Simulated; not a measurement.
# An O vacancy in spinel MgGa2O4, 55 atoms, charge 0, part 2 of 2

PAW. Earlier steps stand in the parts before.

## Step 4: Elastic band between the two sites

Contents of in.yaml:

```yaml
crystal:
  lattice:
    - [8.359967, 0.000000, 0.000000]
    - [0.000000, 8.359967, 0.000000]
    - [0.000000, 0.000000, 8.359967]
  atoms:
    - { symbol: Mg, position: [0.877186, 0.375420, 0.374508] }
    - { symbol: Mg, position: [0.375537, 0.877099, 0.374509] }
    - { symbol: Mg, position: [0.375115, 0.375010, 0.872987] }
    - { symbol: Mg, position: [0.123974, 0.123885, 0.125108] }
    - { symbol: Mg, position: [0.873701, 0.873602, 0.875969] }
    - { symbol: Mg, position: [0.618669, 0.618630, 0.131013] }
    - { symbol: Mg, position: [0.625104, 0.123782, 0.625823] }
    - { symbol: Mg, position: [0.123949, 0.624963, 0.625758] }
    - { symbol: Ga, position: [0.499488, 0.999654, 0.001143] }
    - { symbol: Ga, position: [0.749714, 0.249638, 0.000015] }
    - { symbol: Ga, position: [0.748557, 0.999473, 0.250059] }
    - { symbol: Ga, position: [0.999722, 0.499403, 0.001118] }
    - { symbol: Ga, position: [0.249731, 0.749640, 0.999973] }
    - { symbol: Ga, position: [0.999079, 0.998966, 0.500237] }
    - { symbol: Ga, position: [0.499462, 0.499203, 0.496034] }
    - { symbol: Ga, position: [0.248823, 0.248722, 0.500622] }
    - { symbol: Ga, position: [0.256775, 0.499872, 0.249617] }
    - { symbol: Ga, position: [0.500011, 0.256752, 0.249720] }
    - { symbol: Ga, position: [0.749449, 0.749325, 0.499670] }
    - { symbol: Ga, position: [0.249361, 0.999215, 0.750380] }
    - { symbol: Ga, position: [0.748927, 0.499571, 0.750362] }
    - { symbol: Ga, position: [0.999573, 0.748468, 0.250052] }
    - { symbol: Ga, position: [0.999319, 0.249249, 0.750392] }
    - { symbol: Ga, position: [0.499673, 0.748793, 0.750332] }
    - { symbol: O, position: [0.510817, 0.015132, 0.238930] }
    - { symbol: O, position: [0.739554, 0.239807, 0.238830] }
    - { symbol: O, position: [0.511492, 0.239462, 0.009719] }
    - { symbol: O, position: [0.737986, 0.011212, 0.011347] }
    - { symbol: O, position: [0.015156, 0.510751, 0.238915] }
    - { symbol: O, position: [0.239950, 0.739388, 0.238827] }
    - { symbol: O, position: [0.011346, 0.737884, 0.011323] }
    - { symbol: O, position: [0.239548, 0.511385, 0.009690] }
    - { symbol: O, position: [0.010170, 0.010043, 0.739307] }
    - { symbol: O, position: [0.237700, 0.237598, 0.739306] }
    - { symbol: O, position: [0.010310, 0.237517, 0.511634] }
    - { symbol: O, position: [0.237614, 0.010206, 0.511622] }
    - { symbol: O, position: [0.260180, 0.260114, 0.262388] }
    - { symbol: O, position: [0.487414, 0.260175, 0.490135] }
    - { symbol: O, position: [0.260392, 0.487302, 0.490038] }
    - { symbol: O, position: [0.510871, 0.510761, 0.735637] }
    - { symbol: O, position: [0.738008, 0.737887, 0.738322] }
    - { symbol: O, position: [0.510971, 0.738711, 0.509638] }
    - { symbol: O, position: [0.738902, 0.510844, 0.509687] }
    - { symbol: O, position: [0.759253, 0.759156, 0.260752] }
    - { symbol: O, position: [0.987336, 0.987203, 0.260878] }
    - { symbol: O, position: [0.988010, 0.760398, 0.488616] }
    - { symbol: O, position: [0.760530, 0.987880, 0.488621] }
    - { symbol: O, position: [0.760782, 0.261229, 0.761448] }
    - { symbol: O, position: [0.987550, 0.488175, 0.761958] }
    - { symbol: O, position: [0.988334, 0.261092, 0.989206] }
    - { symbol: O, position: [0.759390, 0.488733, 0.990738] }
    - { symbol: O, position: [0.261333, 0.760640, 0.761426] }
    - { symbol: O, position: [0.488245, 0.987421, 0.761960] }
    - { symbol: O, position: [0.488839, 0.759326, 0.990723] }
    - { symbol: O, position: [0.261154, 0.988208, 0.989210] }
  symmetry: { detect: false }
kpoints:
  mp_grid: { grid: [1, 1, 1], shift: [0.25, 0.25, 0.25] }
hamiltonian:
  xc: pbesol
scf:
  occupations: { method: fermi_dirac, width: 0.01 }
neb:
  images: 5
  f_tol: 0.06
  max_iterations: 90
  relax_end_points: true
  final_atoms:
    - { symbol: Mg, position: [0.877186, 0.375420, 0.374508] }
    - { symbol: Mg, position: [0.375537, 0.877099, 0.374509] }
    - { symbol: Mg, position: [0.375115, 0.375010, 0.872987] }
    - { symbol: Mg, position: [0.123974, 0.123885, 0.125108] }
    - { symbol: Mg, position: [0.873701, 0.873602, 0.875969] }
    - { symbol: Mg, position: [0.618669, 0.618630, 0.131013] }
    - { symbol: Mg, position: [0.625104, 0.123782, 0.625823] }
    - { symbol: Mg, position: [0.123949, 0.624963, 0.625758] }
    - { symbol: Ga, position: [0.499488, 0.999654, 0.001143] }
    - { symbol: Ga, position: [0.749714, 0.249638, 0.000015] }
    - { symbol: Ga, position: [0.748557, 0.999473, 0.250059] }
    - { symbol: Ga, position: [0.999722, 0.499403, 0.001118] }
    - { symbol: Ga, position: [0.249731, 0.749640, 0.999973] }
    - { symbol: Ga, position: [0.999079, 0.998966, 0.500237] }
    - { symbol: Ga, position: [0.499462, 0.499203, 0.496034] }
    - { symbol: Ga, position: [0.248823, 0.248722, 0.500622] }
    - { symbol: Ga, position: [0.256775, 0.499872, 0.249617] }
    - { symbol: Ga, position: [0.500011, 0.256752, 0.249720] }
    - { symbol: Ga, position: [0.749449, 0.749325, 0.499670] }
    - { symbol: Ga, position: [0.249361, 0.999215, 0.750380] }
    - { symbol: Ga, position: [0.748927, 0.499571, 0.750362] }
    - { symbol: Ga, position: [0.999573, 0.748468, 0.250052] }
    - { symbol: Ga, position: [0.999319, 0.249249, 0.750392] }
    - { symbol: Ga, position: [0.499673, 0.748793, 0.750332] }
    - { symbol: O, position: [0.510817, 0.015132, 0.238930] }
    - { symbol: O, position: [0.739554, 0.239807, 0.238830] }
    - { symbol: O, position: [0.511492, 0.239462, 0.009719] }
    - { symbol: O, position: [0.737986, 0.011212, 0.011347] }
    - { symbol: O, position: [0.015156, 0.510751, 0.238915] }
    - { symbol: O, position: [0.239950, 0.739388, 0.238827] }
    - { symbol: O, position: [0.011346, 0.737884, 0.011323] }
    - { symbol: O, position: [0.239548, 0.511385, 0.009690] }
    - { symbol: O, position: [0.010170, 0.010043, 0.739307] }
    - { symbol: O, position: [0.237700, 0.237598, 0.739306] }
    - { symbol: O, position: [0.010310, 0.237517, 0.511634] }
    - { symbol: O, position: [0.237614, 0.010206, 0.511622] }
    - { symbol: O, position: [0.260180, 0.260114, 0.262388] }
    - { symbol: O, position: [0.487414, 0.260175, 0.490135] }
    - { symbol: O, position: [0.260392, 0.487302, 0.490038] }
    - { symbol: O, position: [0.510871, 0.510761, 0.735637] }
    - { symbol: O, position: [0.738008, 0.737887, 0.738322] }
    - { symbol: O, position: [0.488750, 0.488750, 0.261250] }
    - { symbol: O, position: [0.738902, 0.510844, 0.509687] }
    - { symbol: O, position: [0.759253, 0.759156, 0.260752] }
    - { symbol: O, position: [0.987336, 0.987203, 0.260878] }
    - { symbol: O, position: [0.988010, 0.760398, 0.488616] }
    - { symbol: O, position: [0.760530, 0.987880, 0.488621] }
    - { symbol: O, position: [0.760782, 0.261229, 0.761448] }
    - { symbol: O, position: [0.987550, 0.488175, 0.761958] }
    - { symbol: O, position: [0.988334, 0.261092, 0.989206] }
    - { symbol: O, position: [0.759390, 0.488733, 0.990738] }
    - { symbol: O, position: [0.261333, 0.760640, 0.761426] }
    - { symbol: O, position: [0.488245, 0.987421, 0.761960] }
    - { symbol: O, position: [0.488839, 0.759326, 0.990723] }
    - { symbol: O, position: [0.261154, 0.988208, 0.989210] }
```

On the command line:

```bash
> dft run in.yaml --threads 8 --pin off --max-ram 118750MiB --runs-dir r --events-out ev --progress --plain --backend cuda --devices 0, --max-vram 170GiB
```

The log of this run was not kept. Its report gave:

| item | value |
| --- | --- |
| plane waves | 11459 |
| k points | 1 |
| bands | 292 |
| electrons | 474 |
| SCF iterations of the last step | 8 |
| free energy (eV) | -92610.5308 |
| E at zero smearing (eV) | -92610.5308 |
| Fermi energy (eV) | 10.827 |
| largest force (eV/Å) | 0.028 on atom 22 |

Run time: 21 s. Hardware: 1 × NVIDIA GB200 with 8 threads of Arm Neoverse-V2, shared host; peak host memory 2.2 GiB.

Images of the final band:

```csv
image,path (Å),energy (eV),O42: x,y,z (Å)
0,0.00,0.000,4.272,6.175,4.260
1,0.58,0.461,4.333,5.970,3.809
2,1.17,1.238,4.329,5.700,3.319
3,1.75,2.245,4.176,5.389,2.968
4,2.34,1.237,4.024,5.037,2.657
5,2.92,0.460,4.021,4.547,2.386
6,3.51,0.000,4.082,4.097,2.181
```

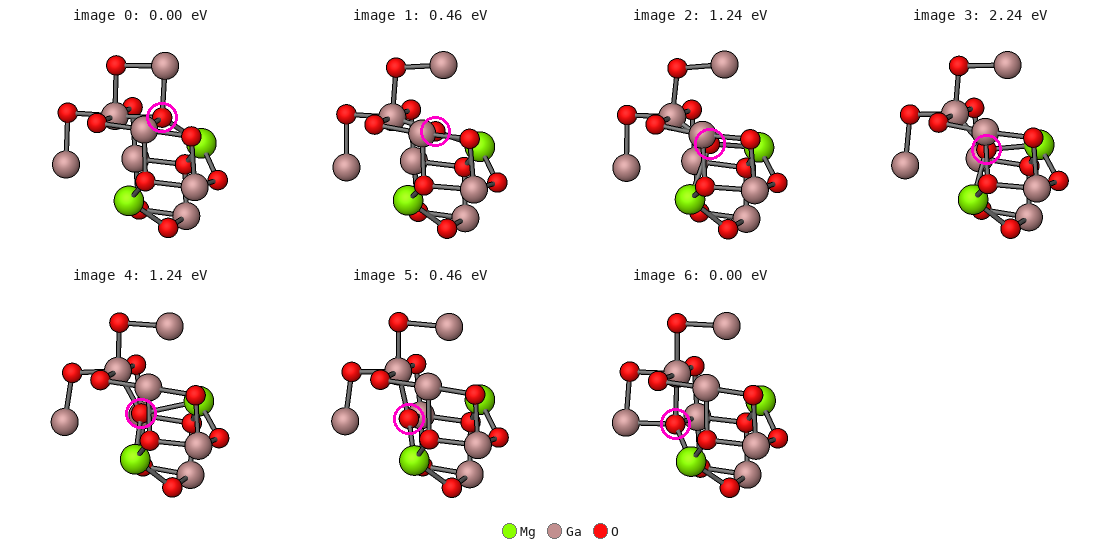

The atoms about the path in each image; O42 is ringed.

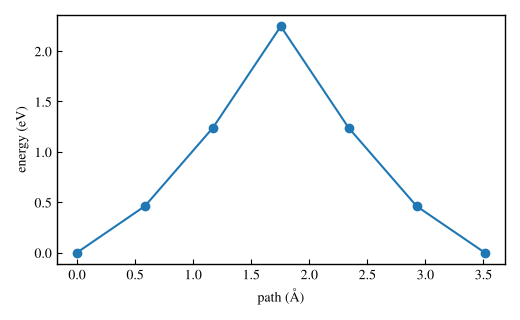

Energy along the path.

At the highest image the nearest atoms to O42 are Ga15 at 1.84 Å, Mg6 at 2.04 Å, Mg2 at 2.04 Å, Ga17 at 2.55 Å, Ga19 at 2.55 Å.

The barrier read from these images is 2.24 eV, at the single k point (¼, ¼, ¼) in a cell of 55 atoms.

## Step 5: HSE06 single point

Contents of in.yaml:

```yaml
crystal:
  lattice:
    - [8.359967, 0.000000, 0.000000]
    - [0.000000, 8.359967, 0.000000]
    - [0.000000, 0.000000, 8.359967]
  atoms:
    - { symbol: Mg, position: [0.876350, 0.373213, 0.376223] }
    - { symbol: Mg, position: [0.381477, 0.857430, 0.371930] }
    - { symbol: Mg, position: [0.372389, 0.374484, 0.876621] }
    - { symbol: Mg, position: [0.126018, 0.125105, 0.124162] }
    - { symbol: Mg, position: [0.873212, 0.875497, 0.874545] }
    - { symbol: Mg, position: [0.617756, 0.627706, 0.142235] }
    - { symbol: Mg, position: [0.626841, 0.123027, 0.625173] }
    - { symbol: Mg, position: [0.122893, 0.623429, 0.626447] }
    - { symbol: Ga, position: [0.499615, 0.999330, 0.000332] }
    - { symbol: Ga, position: [0.748537, 0.251681, 0.001126] }
    - { symbol: Ga, position: [0.752345, 0.001231, 0.249397] }
    - { symbol: Ga, position: [0.998025, 0.499909, 0.003076] }
    - { symbol: Ga, position: [0.246878, 0.750264, 0.998428] }
    - { symbol: Ga, position: [0.001217, 0.996584, 0.499741] }
    - { symbol: Ga, position: [0.499618, 0.488781, 0.510873] }
    - { symbol: Ga, position: [0.246420, 0.245465, 0.499826] }
    - { symbol: Ga, position: [0.246955, 0.505485, 0.255076] }
    - { symbol: Ga, position: [0.496205, 0.239792, 0.248711] }
    - { symbol: Ga, position: [0.752319, 0.744585, 0.494187] }
    - { symbol: Ga, position: [0.250701, 0.998526, 0.747969] }
    - { symbol: Ga, position: [0.752818, 0.499822, 0.754190] }
    - { symbol: Ga, position: [0.999611, 0.753846, 0.245803] }
    - { symbol: Ga, position: [0.999619, 0.248004, 0.751648] }
    - { symbol: Ga, position: [0.503028, 0.750931, 0.759908] }
    - { symbol: O, position: [0.510653, 0.007821, 0.239452] }
    - { symbol: O, position: [0.735515, 0.241055, 0.239819] }
    - { symbol: O, position: [0.510041, 0.238106, 0.010360] }
    - { symbol: O, position: [0.738010, 0.012821, 0.010992] }
    - { symbol: O, position: [0.010764, 0.510498, 0.239711] }
    - { symbol: O, position: [0.227779, 0.744314, 0.234303] }
    - { symbol: O, position: [0.010034, 0.737492, 0.005612] }
    - { symbol: O, position: [0.240384, 0.512595, 0.014087] }
    - { symbol: O, position: [0.011510, 0.009478, 0.738262] }
    - { symbol: O, position: [0.238837, 0.236792, 0.738380] }
    - { symbol: O, position: [0.009869, 0.234745, 0.512627] }
    - { symbol: O, position: [0.243239, 0.005633, 0.508838] }
    - { symbol: O, position: [0.261774, 0.262872, 0.262069] }
    - { symbol: O, position: [0.489644, 0.261415, 0.486789] }
    - { symbol: O, position: [0.257184, 0.482538, 0.491395] }
    - { symbol: O, position: [0.509592, 0.512881, 0.738240] }
    - { symbol: O, position: [0.737447, 0.737592, 0.736776] }
    - { symbol: O, position: [0.499584, 0.644577, 0.355042] }
    - { symbol: O, position: [0.742044, 0.508272, 0.517112] }
    - { symbol: O, position: [0.771438, 0.765342, 0.255365] }
    - { symbol: O, position: [0.989187, 0.994036, 0.262161] }
    - { symbol: O, position: [0.988483, 0.759945, 0.489165] }
    - { symbol: O, position: [0.758851, 0.985563, 0.487067] }
    - { symbol: O, position: [0.760399, 0.261274, 0.762857] }
    - { symbol: O, position: [0.989363, 0.487030, 0.764908] }
    - { symbol: O, position: [0.987728, 0.261390, 0.990172] }
    - { symbol: O, position: [0.755997, 0.490815, 0.994019] }
    - { symbol: O, position: [0.263730, 0.759832, 0.758600] }
    - { symbol: O, position: [0.489198, 0.989270, 0.761544] }
    - { symbol: O, position: [0.488579, 0.760205, 0.991860] }
    - { symbol: O, position: [0.261223, 0.988665, 0.986828] }
  symmetry: { detect: false }
kpoints:
  mp_grid: { grid: [1, 1, 1], shift: [0.25, 0.25, 0.25] }
hamiltonian:
  xc: hse06
scf:
  occupations: { method: fermi_dirac, width: 0.01 }
output:
  forces: true
  eigenvalues: true
  populations: true
  eigenstates: { kpoints: [[0.25, 0.25, 0.25]], e_range: [-6.0, 6.0], localisation: true }
```

On the command line:

```bash
> dft run in.yaml --threads 8 --pin off --max-ram 118750MiB --runs-dir r --events-out ev --progress --plain --backend cuda --devices 0, --max-vram 170GiB
```

From the report of the run (the log itself wasn't saved):

```csv
item,value
plane waves,11459
k points,1
bands,292
electrons,474
SCF iterations,27
outer exchange loops,3
free energy (eV),-93549.3007
E at zero smearing (eV),-93549.3007
Fermi energy (eV),11.012
largest force (eV/Å),0.197 on atom 51
```

Run time: 9.8 s. Hardware: 1 × NVIDIA GB200 with 8 threads of Arm Neoverse-V2, shared host; peak host memory 2.6 GiB.

The program warns that the k points sampled are too few to trust the gap.

At the single k point (¼, ¼, ¼) the filled levels end at 10.462 eV and the empty ones begin at 11.561 eV, a spacing of 1.10 eV. This point lies off Γ, so the spacing can exceed the gap by much.

The states next to the gap (eigenstates.tsv), from the top filled level:

```csv
level (eV),spin,filling,atoms sharing it,main element,its share,largest atom
0.00,both,2.00,22.0,O,0.50,–
1.10,both,0.00,16.1,O,0.50,Ga18 (0.13)
```

## Step 6: What came out

The summary covers parts 1 to 2.

| level | time | top filled to lowest empty (eV) |
| --- | --- | --- |
| PBEsol, relaxation | 3.2 s (GPU) | 2.44 |
| HSE06 | 9 s (GPU) | 3.56 |
| HSE06, at the band's top | 9.8 s (GPU) | 1.10 |

```
                   quantity                             value
                 relaxation  5 recorded steps, 0.60 eV gained
              largest shift                      0.11 Å (Mg6)
barrier forwards, backwards                     2.24, 2.24 eV
                       jump                       O by 2.95 Å
            band iterations                                 9
    top less start by HSE06                           2.86 eV
```

**What this shows.** The relaxation lowers the energy by 0.60 eV; the largest shift is 0.11 Å (Mg6). Part of this undoes the random shake of the start. The PBEsol barrier is 2.24 eV forwards and 2.24 eV back, about 87 times kT at 300 K. The cell's size and k points aren't converged for it. The top is a first-order saddle. On the same two geometries HSE06 gives 2.86 eV. At the same k points, PBEsol gives a spacing 1.11 eV smaller than the 3.56 eV of HSE06. In a defect cell this spacing can involve defect levels, so it need not be the gap.
